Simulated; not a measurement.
# AgBr (model cell, started as NiAs type): phonon inputs changed

Which inputs matter for the phonons of AgBr (model cell, started as NiAs type), and which break the run?

Main program and level: unnamed code; DFT PBE, scalar-relativistic, plane waves, PAW; PAW set soft_1.

The structure was built from a prototype and need not be the compound's stable phase.

## (1) The starting structure

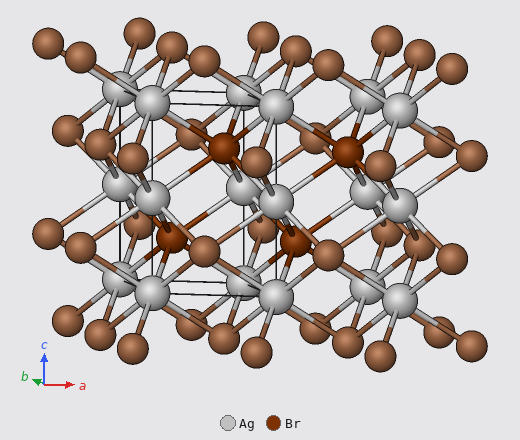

The cell as given, slightly off an axis (silver light grey, bromine brown). 2×1×1 cells are drawn. Some periodic images of atoms are drawn too.

## (2) Zone-centre response

The cell comes from relaxations at this level that are not shown. The zone centre comes first: it holds the modes that light can see, as far as symmetry allows. The response to a homogeneous field gives the Born charges and the dielectric tensor, and its change with displacement the Raman tensors.

input.yaml reads:

```yaml
crystal:
  lattice:
    - [4.2672530952, 0.0, 0.0]
    - [-2.1336265476, 3.6955495848, 0.0]
    - [0.0, 0.0, 6.3626524306]
  atoms:
    - { symbol: Ag, position: [0.0, 0.0, 0.0] }
    - { symbol: Ag, position: [0.0, 0.0, 0.5] }
    - { symbol: Br, position: [0.3333333333, 0.6666666667, 0.25] }
    - { symbol: Br, position: [0.6666666667, 0.3333333333, 0.75] }
kpoints:
  mp_grid: { grid: [9, 9, 6] }
hamiltonian:
  xc: pbe
  pseudopotentials: { kind: paw, paw: { folder: soft_1 } }
scf:
  occupations: { method: fixed }
output:
  eigenvalues: true
phonons:
  method: dfpt
  dielectric: true
  rigid_motions: translations
  raman: true
```

Command:

```sh
> dft run input.yaml --threads 4 --pin off --max-ram 10240MiB --backend cpu --events-out ev --progress --plain --runs-dir out
```

Numbers of over 12 decimals in the logs are rounded to 6 here.

What it wrote:

```text
Engine: dft, aarch64-unknown-linux-gnu
Pseudopotentials: kind: paw
Pseudopotential: Ag, paw, valence charge 19, recommended cutoff 420 eV (normal), soft_1/Ag.paw
Pseudopotential: Br, paw, valence charge 7, recommended cutoff 420 eV (normal), soft_1/Br.paw
Functional definition: PBE
  parameter kappa = 0.804
  parameter beta = 0.066725
  exchange = pbe_x(kappa = kappa, mu = beta*pi^2/3)
  correlation = pbe_c(beta = beta)
Crystal: 4 atoms, lattice volume = 100.338 Å³
Basis set: ecut = 420 eV, 1959 PW (Γ), exchange–correlation on 60×60×96 points (8 copies of the dense FFT grid, shifted against one another)
Bands: 32, of which v1, the nominal top of the filled ones, is band 26 counted from 1 (25 counted from 0)
Symmetry: 24 space group operations
k-points: 140 of 486 (irreducible under 2 space group operations, time reversal used)
Non-local potential: Ag, projectors of the file, l = 0: 3, l = 1: 2, l = 2: 2, l = 3: 1
Non-local potential: Br, projectors of the file, l = 0: 2, l = 1: 2, l = 2: 2
PAW form: soft (Blöchl's): semilocal exchange-correlation on the pseudo side does not see the compensation charge
PAW one-centre angular grid: Ag, 590 points (default); XC on 64 Gauss nodes
PAW one-centre angular grid: Br, 110 points (default); XC on 64 Gauss nodes
Initial density: superposition of atomic densities (chi_scale 0.1, normalization cell, long waves kept (reshape's long-wave potential 0.00 eV rms))
Initial wavefunctions: pseudopotential atomic-orbital guess
Functional: x = pbe(κ = 0.804, μ = 0.219515), c = pbe(β = 0.066725)
SCF iter   1: F=—  HF=-20749.666907 eV  |F-HF|=—  |Δ(HF+E_count)|=         —  Δρ=4.28e-2  dr2=2.48e0  ethr=3.10e-3  ⟨swp⟩=4.1  Hψ=14061  notcnv=0  defer=470
preconditioner: auto → Resta (q_TF=auto, 2.445 Å⁻¹)  ε∞=5.8  [insulator: Δε(μ)=0.496 eV  Ē_g=10.195 eV  n_scr=22 (ndim 8)  ℏωp=22.2 eV  f_vac=0.043  ε∞_Penn≈5.8]
SCF iter   2: F=—  HF=-20748.924353 eV  |F-HF|=—  |Δ(HF+E_count)|=   7.43e-1  Δρ=1.15e-2  dr2=1.65e-1  ethr=3.10e-3  ⟨swp⟩=2.8  Hψ=8273  notcnv=0  defer=543
SCF iter   3: F=—  HF=-20748.887955 eV  |F-HF|=—  |Δ(HF+E_count)|=   3.64e-2  Δρ=5.02e-3  dr2=2.58e-2  ethr=3.18e-4  ⟨swp⟩=3.3  Hψ=7887  notcnv=0  defer=560
SCF iter   4: F=—  HF=-20748.885408 eV  |F-HF|=—  |Δ(HF+E_count)|=   2.55e-3  Δρ=1.29e-3  dr2=2.17e-3  ethr=4.97e-5  ⟨swp⟩=3.4  Hψ=7409  notcnv=0  defer=560
SCF iter   5: F=—  HF=-20748.885758 eV  |F-HF|=—  |Δ(HF+E_count)|=   3.50e-4  Δρ=3.69e-4  dr2=2.19e-4  ethr=4.17e-6  ⟨swp⟩=2.2  Hψ=7271  notcnv=0  defer=560
SCF iter   6: F=—  HF=-20748.885965 eV  |F-HF|=—  |Δ(HF+E_count)|=   2.08e-4  Δρ=5.90e-5  dr2=3.85e-6  ethr=4.21e-7  ⟨swp⟩=2.0  Hψ=6937  notcnv=0  defer=560
SCF iter   7: F=—  HF=-20748.885988 eV  |F-HF|=—  |Δ(HF+E_count)|=   2.30e-5  Δρ=1.79e-5  dr2=4.37e-7  ethr=7.39e-9  ⟨swp⟩=2.0  Hψ=6739  notcnv=0  defer=253
SCF iter   8: F=—  HF=-20748.885990 eV  |F-HF|=—  |Δ(HF+E_count)|=   1.56e-6  Δρ=4.80e-6  dr2=2.48e-8  ethr=8.41e-10  ⟨swp⟩=2.0  Hψ=6759  notcnv=0  defer=272
SCF iter   9: F=—  HF=-20748.885990 eV  |F-HF|=—  |Δ(HF+E_count)|=   1.29e-8  Δρ=6.98e-7  dr2=5.41e-10  ethr=4.78e-11  ⟨swp⟩=2.0  Hψ=6546  notcnv=0  defer=273
SCF iter  10: F=-20748.885990 eV  HF=-20748.885990 eV  |F-HF|=3.27e-11  |Δ(HF+E_count)|=  7.53e-10  Δρ=1.52e-7  dr2=2.21e-11  ethr=1.00e-12  ⟨swp⟩=12.1  Hψ=29420  notcnv=0
SCF 1 converged in 10 iterations: F = -20748.885990 eV  dr2 = 2.21e-11
  greatest PAW one-centre occupation: 1.001 electrons in one spin orbital (limit 2), on the Ag atom at site 1 (counted from 0), in its partial waves of l = 0
NSCF: frozen V_eff on 4 k-points
DFPT response loops at Γ: preconditioner auto → Resta (q_TF=auto, 2.445 Å⁻¹)  ε∞=9.9 (no band partly filled); β = 1.00, the filter's whole step (`scf.mixing.beta` (0.50) is not read by the response loops at its default; to damp them type it under 1.00, their step now; it binds the ground state too); Broyden in place of MSR1
── the response to a field inside a basis, on 10×10×6 k-points: an SCF that follows is theirs, and a resumed run solves both again ──
Bands: 27, of which v1, the nominal top of the filled ones, is band 26 counted from 1 (25 counted from 0)
k-points: 90
Initial density: handed on by an earlier stage of this run
Initial wavefunctions: pseudopotential atomic-orbital guess (no wavefunctions were taken with the density)
Eigensolver: Dense (90 Hₖ)
SCF iter   1: F=—  HF=-20748.860675 eV  |F-HF|=—  |Δ(HF+E_count)|=         —  Δρ=3.02e-4  dr2=1.07e-5  ethr=1.00e-1
preconditioner: auto → Resta (q_TF=auto, 2.445 Å⁻¹)  ε∞=11.3  [insulator: Δε(μ)=0.704 eV  Ē_g=6.920 eV  n_scr=22 (ndim 8)  ℏωp=22.2 eV  f_vac=0.060  ε∞_Penn≈11.3]
SCF iter   2: F=—  HF=-20748.860700 eV  |F-HF|=—  |Δ(HF+E_count)|=   2.43e-5  Δρ=1.64e-4  dr2=4.51e-6  ethr=2.06e-8
SCF iter   3: F=—  HF=-20748.860710 eV  |F-HF|=—  |Δ(HF+E_count)|=   1.05e-5  Δρ=2.98e-5  dr2=4.45e-7  ethr=8.67e-9
SCF iter   4: F=—  HF=-20748.860710 eV  |F-HF|=—  |Δ(HF+E_count)|=   2.48e-8  Δρ=4.66e-6  dr2=1.50e-8  ethr=8.56e-10
SCF iter   5: F=—  HF=-20748.860710 eV  |F-HF|=—  |Δ(HF+E_count)|=   3.28e-8  Δρ=9.82e-7  dr2=1.61e-9  ethr=2.88e-11
SCF iter   6: F=—  HF=-20748.860710 eV  |F-HF|=—  |Δ(HF+E_count)|=   1.69e-9  Δρ=2.89e-7  dr2=1.31e-10  ethr=3.09e-12
SCF iter   7: F=-20748.860710 eV  HF=-20748.860710 eV  |F-HF|=2.91e-11  |Δ(HF+E_count)|=  2.33e-10  Δρ=9.87e-8  dr2=1.46e-11  ethr=1.00e-12
SCF 1 converged in 7 iterations: F = -20748.860710 eV  dr2 = 1.46e-11
  greatest PAW one-centre occupation: 1.000 electrons in one spin orbital (limit 2), on the Ag atom at site 1 (counted from 0), in its partial waves of l = 0
DFPT response loops at Γ: preconditioner auto → Resta (q_TF=auto, 2.445 Å⁻¹)  ε∞=9.2 (no band partly filled); β = 1.00, the filter's whole step (`scf.mixing.beta` (0.50) is not read by the response loops at its default; to damp them type it under 1.00, their step now; it binds the ground state too); Broyden in place of MSR1
DFPT response loops at Γ: mixed as the last ones told, above
WARN: field response: ε∞ stands inside a basis, on 10×10×6 points; the force constants stand on the 9×9×6 k-mesh, whose period is 13.88 times the interband length at k = (0.0000, 0.0000, 0.0000), direct gap 0.626 eV, under 14: take them and everything formed from them as unconverged, and compare with a denser kpoints.mp_grid
SCF converged after 10 iterations
Free energy (F): -20748.885990 eV
Harris-Foulkes:  -20748.885990 eV  (|F-HF|=3.27e-11)
Internal energy: -20748.885990 eV  (E = F + TS)
E sigma→0 (E₀):  -20748.885990 eV
Fermi energy:    7.117586 eV
--- Per-component energies (eV) ---
  E_band       = -767.570441
  E_kinetic    = 1199.042053
  E_local      = -6744.809968  (includes V_loc(G=0)·N_el)
  E_nonlocal   = 171.063847
  E_hartree    = 3120.045009
  E_xc         = -707.622131
  E_vxc        = -614.604866  (∫ρ·V_xc dr)
  E_paw        = -12543.571735  (= ΣΔE_a)
  E_vpaw       = -1018.352594  (= ΣTr[D̂ρ^β])
  E_aug_tail   = 0.000744  (compensation charges beyond the density's cutoff)
  E_ewald      = -5243.033809
  E_smearing   = -0.000000  (= −TS)
  E_closure    = 0.000000  (closes the sum)
  Σ components = -20748.885990   (vs F -20748.885990, Δ=0.00e0)
--- Band table (eV; the first three rows and the last of 140) ---
  k-point 0: bands = [... 22 lower, 5.7709, 5.8097, 7.1081, 7.1081, 7.7346, 10.7208, 14.0919, 14.0919, ... 2 higher]
  k-point 1: bands = [... 22 lower, 5.6465, 5.6714, 7.0400, 7.0400, 8.1850, 10.6823, 14.1134, 14.1496, ... 2 higher]
  k-point 2: bands = [... 22 lower, 6.1009, 6.1009, 6.8386, 6.8386, 9.0272, 10.4323, 14.2519, 14.3427, ... 2 higher]
  k-point 139: bands = [... 22 lower, 5.3560, 5.3560, 6.7152, 6.7152, 10.8108, 10.8108, 13.4439, 13.4439, ... 2 higher]
--- Phonons (Γ-DFPT): 4 representative perturbations + reference, on 140 of 486 k-points (Σ response iterations 12) ---
  k mesh reduced under 2 symmetry operations, with k and −k counted as one. Each operation leaves every solved perturbation unchanged. A smaller set is not considered because the run solves the response to a homogeneous field
  ASR residual: 1.126e-4 → 0.000e0 eV/Å²; symmetrization residual: 5.899e-6 eV/Å²
  ASR residual per site (eV/Å²): 1.13e-4 1.13e-4 3.73e-6 3.73e-6
  Γ frequencies (cm⁻¹): 0.00 0.00 0.00 41.00 43.45 43.45 56.88 56.88 74.82 74.82 79.55 117.99
  ε∞ (high-frequency dielectric tensor):
        5.986312     0.000000     0.000000
       -0.000000     5.986312     0.000000
        0.000000     0.000000     5.848040
  ε⁰ (static dielectric tensor: ions relaxed, cell fixed):
       15.266539    -0.000000     0.000000
       -0.000000    15.266539     0.000000
        0.000000     0.000000    32.570519
  ε⁰ − ε∞ (ionic part):
        9.280227    -0.000000     0.000000
       -0.000000     9.280227     0.000000
        0.000000     0.000000    26.722479
  softest optical mode at Γ: 41.00 cm⁻¹; the repairs (sum rule, projections) moved no ω² at Γ by more than (0.72 cm⁻¹)²
  Born effective charges Z* (e; rows j = field, columns β = displacement):
    site 0:
         1.55929    0.00000   -0.00000
        -0.00000    1.55929   -0.00000
        -0.00000    0.00000    1.44988
    site 1:
         1.55929    0.00000    0.00000
        -0.00000    1.55929    0.00000
         0.00000   -0.00000    1.44988
    site 2:
        -1.55929   -0.00000    0.00000
         0.00000   -1.55929    0.00000
         0.00000    0.00000   -1.44988
    site 3:
        -1.55929   -0.00000    0.00000
         0.00000   -1.55929    0.00000
         0.00000    0.00000   -1.44988
  Z* charge neutrality: 5.078e-3 e pre-enforcement
  solved inside a basis spanned on kpoints, on 10×10×6 k-points transformed towards the longest dipole: ε∞ is read to err by 2.0e-2, Z* by 2.4e-2 e (field_mesh: kpoints solves on kpoints); Z* is corrected for what the basis lacks
  Raman tensors (in the event stream and the table raman_tensors.tsv): an entry may err by 5.8e-3 Å², one of the second-order susceptibility by 1.1e-19 pm/V (basis, points and sum rule); their sum over the sites missed zero by 3.553e-15 Å² ahead of its enforcement
  optical modes at Γ without the LO–TO term, one row a degenerate level:
      ω (cm⁻¹)  modes    IR ((D/Å)²/amu)  static Raman (Å⁴/amu)  depolarisation
         41.00      1             2.1131                 0.0000               —
         43.45      2             0.0000                 0.0000               —
         56.88      2             0.0000                53.0975           0.750
         74.82      2             4.8881                 0.0000               —
         79.55      1             0.0000                 0.0000               —
        117.99      1             0.0000                 0.0000               —
  optical modes at Γ + LO–TO along q̂ = [1.0000, 0.0000, 0.0000]:
      ω (cm⁻¹)  modes    IR ((D/Å)²/amu)  static Raman (Å⁴/amu)  depolarisation
         41.00      1             2.1131                 0.0000               —
         43.45      2             0.0000                 0.0000               —
         56.88      2             0.0000                53.0975           0.750
         74.82      1             2.4441                 0.0000               —
         79.55      1             0.0000                 0.0000               —
        117.99      1             0.0000                 0.0000               —
        119.49      1             2.4441                 0.0000               —
  optical modes at Γ + LO–TO along q̂ = [0.0000, 1.0000, 0.0000]:
      ω (cm⁻¹)  modes    IR ((D/Å)²/amu)  static Raman (Å⁴/amu)  depolarisation
         41.00      1             2.1131                 0.0000               —
         43.45      2             0.0000                 0.0000               —
         56.88      2             0.0000                53.0975           0.750
         74.82      1             2.4441                 0.0000               —
         79.55      1             0.0000                 0.0000               —
        117.99      1             0.0000                 0.0000               —
        119.49      1             2.4441                 0.0000               —
  optical modes at Γ + LO–TO along q̂ = [0.0000, 0.0000, 1.0000]:
      ω (cm⁻¹)  modes    IR ((D/Å)²/amu)  static Raman (Å⁴/amu)  depolarisation
         43.45      2             0.0000                 0.0000               —
         56.88      2             0.0000                53.0975           0.750
         74.82      2             4.8881                 0.0000               —
         79.55      1             0.0000                 0.0000               —
         96.76      1             2.1131                 0.0000               —
        117.99      1             0.0000                 0.0000               —
```

It took 7.4 min on 4 threads of Arm Neoverse V2, shared host; peak memory 2.3 GiB; 29 min of CPU time.

Numbers from this step:

```yaml
gap_on_the_k_mesh: 0.6170 eV
volume_per_atom: 25.08 Å³
sum_rule_residual_before_enforcement: 1.13e-4 eV/Å²
miss_of_the_charge_sum_rule: 0.005078 e
estimated_error_of_the_dielectric_tensor: 0.02009
estimated_error_of_the_born_charges: 0.02376 e
point_group: 6/mmm
highest_optical_mode_at_the_zone_centre_no_lo_to_term: 118.0 cm⁻¹
lowest_optical_zone_centre_mode: 41 cm⁻¹
mean_high_frequency_dielectric_constant: 5.940
largest_born_charge_third_of_the_trace: 1.523 e
mean_static_dielectric_constant: 21.03
top_of_the_zone_centre_spectrum_with_the_field: 119.5 cm⁻¹
```

Without the LO-TO term. Patterns of degenerate modes are one choice out of their space. The modes at Γ (shares of kinetic energy by element, %):

| mode | frequency (cm⁻¹) | symmetry | Ag % | Br % |
| --- | --- | --- | --- | --- |
| 1 | 0.0 | acoustic | 57 | 43 |
| 2 | 0.0 | acoustic | 57 | 43 |
| 3 | 0.0 | acoustic | 57 | 43 |
| 4 | 41.0 | A2u | 43 | 57 |
| 5 | 43.5 | E2u | 100 | 0 |
| 6 | 43.5 | E2u | 100 | 0 |
| 7 | 56.9 | E2g | 0 | 100 |
| 8 | 56.9 | E2g | 0 | 100 |
| 9 | 74.8 | E1u | 43 | 57 |
| 10 | 74.8 | E1u | 43 | 57 |
| 11 | 79.5 | B2u | 100 | 0 |
| 12 | 118.0 | B1g | 0 | 100 |

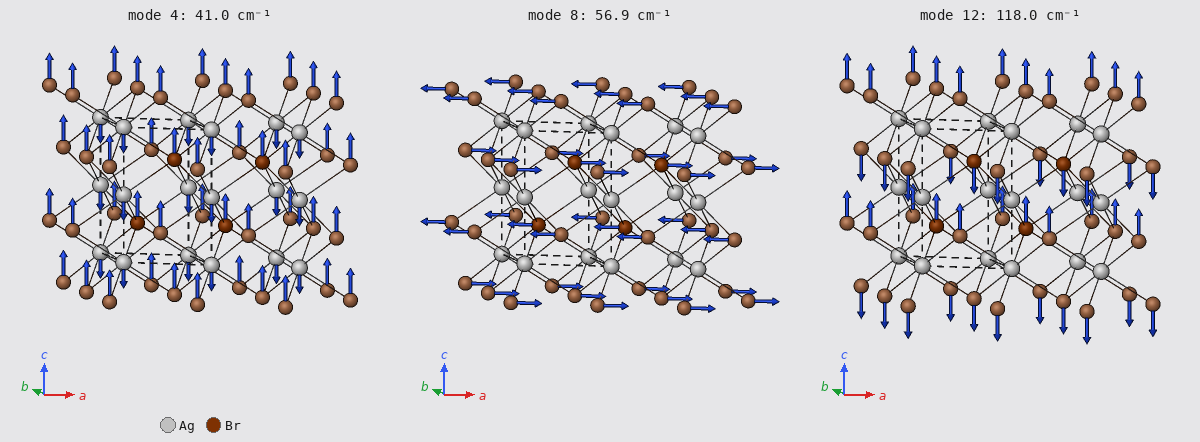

Displacement patterns of modes 4, 8 and 12 at Γ; arrows are exaggerated. 2×1×1 cells are drawn. Some periodic images of atoms are drawn too.

Before it was imposed, the acoustic sum rule was missed by 1.1e-4 eV/Å² and the charge sum rule by 0.0051 e. Small misses are needed for a sound result but don't prove that mesh and cutoff are converged. The lowest optical mode is real, 41.0 cm⁻¹.

The log warns of the k mesh: “the force constants stand on the 9×9×6 k-mesh, whose period is 13.88 times the interband length at k = (0.0000, 0.0000, 0.0000), direct gap 0.626 eV, under 14: take them and everything formed from them as unconverged”.

(Continued in part 2 of 2.)

[Logs are printed without paths, hosts, clocks, repeated set-up lines and the standing remarks that a program may print on its own settings, such as how far it seeks lower states.]

[Hosts, paths, dates, database ids (printed as entryN), source tags and the programs' standing remarks are cut or masked in the printed files.]
